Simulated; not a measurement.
NiGe: single-point calculation

The run: single-point calculation of NiGe (Fd-3m, 4 atoms in the cell). Method and program: DFT, r2SCAN, plane waves, PAW, no spin polarisation.

The structure was made by swapping elements on the sites of another compound; it need not be a known phase. Figures and captions count atoms from 1; the log counts them from 0 in places.

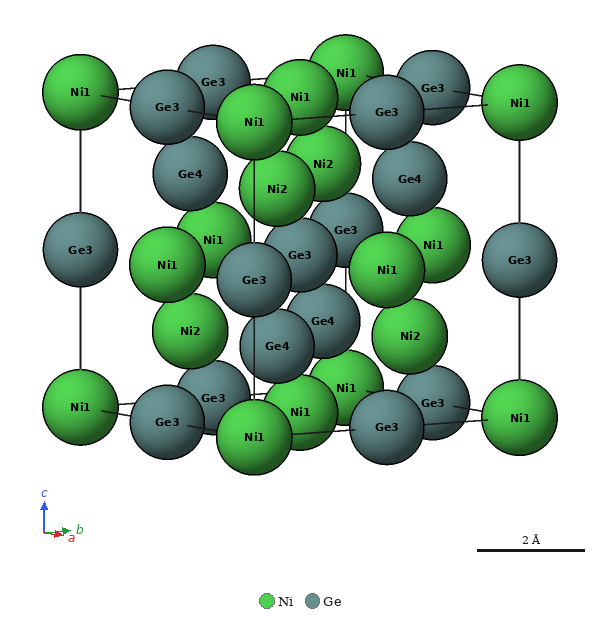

The input geometry (spheres-only view of the cell 4 times as large as that of the calculation, set on its symmetry axes, seen at an oblique angle; atoms are numbered from 1 in the order of the input).

## The input
```yaml
crystal:
  lattice:
    - [0.0, 2.9765865652, 2.9765865652]
    - [2.9765865652, 0.0, 2.9765865652]
    - [2.9765865652, 2.9765865652, 0.0]
  atoms:
    - { symbol: Ni, position: [0.0, 0.0, 0.0] }
    - { symbol: Ni, position: [0.25, 0.25, 0.25] }
    - { symbol: Ge, position: [0.5, 0.5, 0.5] }
    - { symbol: Ge, position: [0.75, 0.75, 0.75] }
basis:
  ecutwfc: 500
kpoints:
  mp_grid: { grid: [14, 14, 14] }
hamiltonian:
  xc: r2scan
scf:
  occupations: { method: gaussian, width: 0.1 }
output:
  forces: true
  eigenvalues: true
  stress: true
```

Hardware: 1 thread of Arm Neoverse V2, 24 GiB of memory available, shared host.

Run as:
```bash
dft run input.yaml --threads 1 --pin off --max-ram 3072MiB --backend cpu --events-out ev --progress --plain --runs-dir out
```

## Output
```
Engine: dft, aarch64-unknown-linux-gnu
Pseudopotentials: kind: paw
Pseudopotential: Ni, paw, valence charge 18, recommended cutoff 500 eV (meta_gga), Ni.paw
Pseudopotential: Ge, paw, valence charge 14, recommended cutoff 500 eV (meta_gga), Ge.paw
Functional definition: r2SCAN
  parameter k0 = 0.174
  parameter k1 = 0.065
  parameter a1 = 4.9479
  exchange = r2scan_x(k0 = k0, k1 = k1, a1 = a1)
  correlation = r2scan_c
Crystal: 4 atoms, lattice volume = 52.746 Å³
Basis set: ecut = 500 eV, 1363 PW (Γ), exchange–correlation on 128×128×128 points (64 copies of the dense FFT grid, shifted against one another)
Bands: 39, of which v1, the nominal top of the filled ones, is band 32 counted from 1 (31 counted from 0)
Symmetry: 48 space group operations
Space group: Fd-3m (ITA 227), of the structure as read, at distance tolerance 3.8e-5 Å
k-points: 104 of 2744
Non-local potential: Ni, projectors of the file, l = 0: 3, l = 1: 2, l = 2: 3, l = 3: 1
Non-local potential: Ge, projectors of the file, l = 0: 2, l = 1: 2, l = 2: 3, l = 3: 1
PAW form: soft (Blöchl's): semilocal exchange-correlation on the pseudo side does not see the compensation charge
PAW frozen core: Ni, regenerated for the run's functional (the file was generated under x = pbe(κ = 0.804, μ = 0.2195149727645171), c = pbe(β = 0.06672455060314922))
PAW frozen core: Ge, regenerated for the run's functional (the file was generated under x = pbe(κ = 0.804, μ = 0.2195149727645171), c = pbe(β = 0.06672455060314922))
PAW one-centre angular grid: Ni, 590 points (default); XC on 160 Gauss nodes
PAW one-centre angular grid: Ge, 590 points (default); XC on 160 Gauss nodes
Initial density: superposition of atomic densities (neutral atoms: chi_scale 0, normalization atom), corrected by the library's trained network
Initial wavefunctions: pseudopotential atomic-orbital guess
Functional: x = r2scan, c = r2scan; τ floored in thin density (d = 2e-4 eV/Å³)
SCF iter   1: F=—  HF=-20295.051467 eV  |F-HF|=—  |Δ(HF+E_count)|=         —  Δρ=3.48e-2  dr2=4.92e-1  dr2_τ=9.36e-2  ethr=1.77e-3  ⟨swp⟩=5.0  Hψ=13205  notcnv=0  defer=32
preconditioner: auto → Kerker (q_TF=auto, 2.818 Å⁻¹)  [metal: Δε(μ)=0.006 eV  Ē_g=17.441 eV  σ=0.100 eV  W_gap=0.04  n_scr=14 (ndim 8)  ℏωp=35.4 eV  f_vac=0.000  D(μ)=2.83/eV (n_scr^D=26)]
SCF iter   2: F=—  HF=-20295.204922 eV  |F-HF|=—  |Δ(HF+E_count)|=   1.53e-1  Δρ=2.75e-2  dr2=2.22e-1  dr2_τ=2.63e-3  ethr=7.69e-4  ⟨swp⟩=2.6  Hψ=6660  notcnv=0  defer=171
SCF iter   3: F=—  HF=-20295.170236 eV  |F-HF|=—  |Δ(HF+E_count)|=   3.47e-2  Δρ=1.07e-2  dr2=4.89e-2  dr2_τ=1.60e-4  ethr=3.47e-4  ⟨swp⟩=2.1  Hψ=5545  notcnv=0  defer=171
SCF iter   4: F=—  HF=-20295.164646 eV  |F-HF|=—  |Δ(HF+E_count)|=   5.59e-3  Δρ=2.13e-3  dr2=6.33e-4  dr2_τ=3.70e-5  ethr=7.64e-5  ⟨swp⟩=1.1  Hψ=4892  notcnv=0  defer=170
SCF iter   5: F=—  HF=-20295.164864 eV  |F-HF|=—  |Δ(HF+E_count)|=   2.18e-4  Δρ=1.82e-3  dr2=7.36e-4  dr2_τ=3.97e-6  ethr=9.90e-7  ⟨swp⟩=2.0  Hψ=7207  notcnv=0  defer=168
SCF iter   6: F=—  HF=-20295.165084 eV  |F-HF|=—  |Δ(HF+E_count)|=   2.21e-4  Δρ=3.91e-4  dr2=5.66e-5  dr2_τ=5.24e-7  ethr=9.90e-7  ⟨swp⟩=2.0  Hψ=4997  notcnv=0  defer=168
SCF iter   7: F=—  HF=-20295.165084 eV  |F-HF|=—  |Δ(HF+E_count)|=   4.16e-7  Δρ=5.55e-5  dr2=1.07e-6  dr2_τ=4.14e-8  ethr=8.85e-8  ⟨swp⟩=2.2  Hψ=4768  notcnv=0  defer=168
SCF iter   8: F=-20295.165084 eV  HF=-20295.165084 eV  |F-HF|=4.79e-9  |Δ(HF+E_count)|=   4.48e-7  Δρ=1.43e-5  dr2=6.92e-8  dr2_τ=1.61e-9  ethr=1.56e-10  ⟨swp⟩=8.3  Hψ=20891  notcnv=0
SCF 1 converged in 8 iterations: F = -20295.165084 eV  dr2 = 6.92e-8
  greatest PAW one-centre occupation: 1.002 electrons in one spin orbital (limit 2), on the Ni atom at site 1 (counted from 0), in its partial waves of l = 1
```

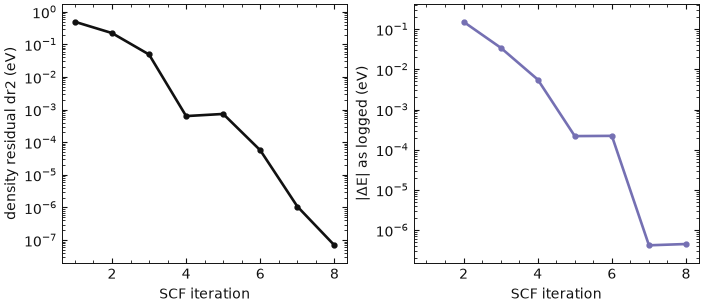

Convergence of the self-consistent field: density residual dr2 and size of the energy change against the SCF iteration. The residual falls almost steadily, with no more than small rises.

```
SCF converged after 8 iterations
Free energy (F): -20295.165084 eV
Harris-Foulkes:  -20295.165084 eV  (|F-HF|=4.79e-9)
Internal energy: -20295.150521 eV  (E = F + TS)
E sigma→0 (E₀):  -20295.157802 eV
Entropy (-TS):   -0.014564 eV (-3.641 meV/atom)
Fermi energy:    16.142644 eV
--- Per-component energies (eV) ---
  E_band       = -805.634053
  E_kinetic    = 793.639909
  E_local      = -11355.388727  (includes V_loc(G=0)·N_el)
  E_nonlocal   = 2134.999606
  E_hartree    = 4880.503828
  E_xc         = -295.604585
  E_vxc        = -369.946769  (∫ρ·V_xc dr)
  E_paw        = -7368.987922  (= ΣΔE_a)
  E_vpaw       = -1795.098824  (= ΣTr[D̂ρ^β])
  E_aug_tail   = 0.000494  (compensation charges beyond the density's cutoff)
  E_vtau       = 25.132809  (kinetic-family band-sum trace: ∫τ·v_τ [+ j·A + Jᵃ·Aᵃ] dr)
  E_ewald      = -9081.541455
  E_core_change = -2.771669  (= ΣΔE_core)
  E_smearing   = -0.014564  (= −TS)
  E_closure    = -0.000000  (closes the sum)
  Σ components = -20295.165084   (vs F -20295.165084, Δ=0.00e0)
--- Forces (eV/Å), atoms counted from 1 ---
  atom   1  Ni    -0.00000000    -0.00000000    -0.00000000
  atom   2  Ni    -0.00000000    -0.00000000     0.00000000
  atom   3  Ge    -0.00000000     0.00000000     0.00000000
  atom   4  Ge    -0.00000000     0.00000000     0.00000000
  max |Σ_I F_I| component: 2.41e-16 eV/Å
--- Stress (GPa, compression-positive) ---
        0.014770      -0.000000       0.000000
       -0.000000       0.014770       0.000000
       -0.000000      -0.000000       0.014770
  P = ⅓ Tr σ = 0.0148 GPa (0.148 kbar)
--- Band table (eV; the first three rows and the last of 104) ---
  k-point 0: bands = ["-90.6576", "-90.6432", "-49.6229", "-49.6229", "-49.6229", "-49.5782", "-49.5782", "-49.5782", "-9.8584", "-9.8584", "-9.8584", "-9.8274", "-9.8274", "-9.6845", "-9.6845", "-9.6845", "-9.6611", "-9.6611", "1.5821", "12.3434", "12.3434", "12.3434", "13.0095", "13.0095", "13.0095", "13.1424", "13.1424", "13.6836", "14.9780", "14.9780", "16.3765", "16.3765", "16.3765", "18.2625", "18.3968", "18.3968", "18.3968", "21.6964", "21.6964"]
  k-point 1: bands = ["-90.6575", "-90.6433", "-49.6231", "-49.6231", "-49.6227", "-49.5784", "-49.5780", "-49.5780", "-9.8607", "-9.8607", "-9.8579", "-9.8243", "-9.8243", "-9.6861", "-9.6861", "-9.6850", "-9.6599", "-9.6599", "1.6460", "11.7761", "12.2329", "12.2329", "12.9546", "13.0437", "13.0437", "13.2112", "13.2112", "13.9719", "14.9750", "14.9750", "16.3945", "16.3945", "16.5461", "17.7307", "18.4016", "18.4016", "19.0355", "21.5437", "21.5437"]
  k-point 2: bands = ["-90.6571", "-90.6437", "-49.6236", "-49.6236", "-49.6223", "-49.5789", "-49.5775", "-49.5775", "-9.8654", "-9.8654", "-9.8566", "-9.8173", "-9.8173", "-9.6896", "-9.6896", "-9.6865", "-9.6574", "-9.6574", "1.8362", "10.7142", "11.9967", "11.9967", "12.7957", "13.1161", "13.1161", "13.3604", "13.3604", "14.3786", "14.9651", "14.9651", "16.4394", "16.4394", "16.4736", "17.7448", "18.3600", "18.3600", "19.6747", "21.3455", "21.3455"]
  k-point 103: bands = ["-90.6504", "-90.6504", "-49.6307", "-49.6307", "-49.6007", "-49.6007", "-49.5706", "-49.5706", "-9.8945", "-9.8945", "-9.7924", "-9.7924", "-9.7484", "-9.7484", "-9.7247", "-9.7247", "-9.6338", "-9.6338", "5.5269", "5.5269", "9.4955", "9.4955", "13.1242", "13.1242", "13.6632", "13.6632", "14.2953", "14.2953", "14.6755", "14.6755", "14.7083", "14.7083", "17.8910", "17.8910", "19.7618", "19.7618", "24.2234", "24.2234", "25.9203"]
```

## Key numbers

| quantity | value |
| --- | --- |
| outcome | converged |
| space group (tolerance 0.01 Å) | Fd-3m (227) |
| electrons treated | 64 |
| free energy | −20295.1651 eV |
| Fermi energy | 16.143 eV |
| gap on the k-point mesh | none (metallic) |
| pressure | 0.01 GPa |
| largest force (length of the vector) | under 0.001 eV/Å |
| wall time | 32 s |
| peak memory | 0.61 GiB |

## Remarks

These settings are looser than, or depart from, a standard set-up, so the numbers are not reference values for this system. The run has no spin polarisation, so a magnetic state may lie lower.
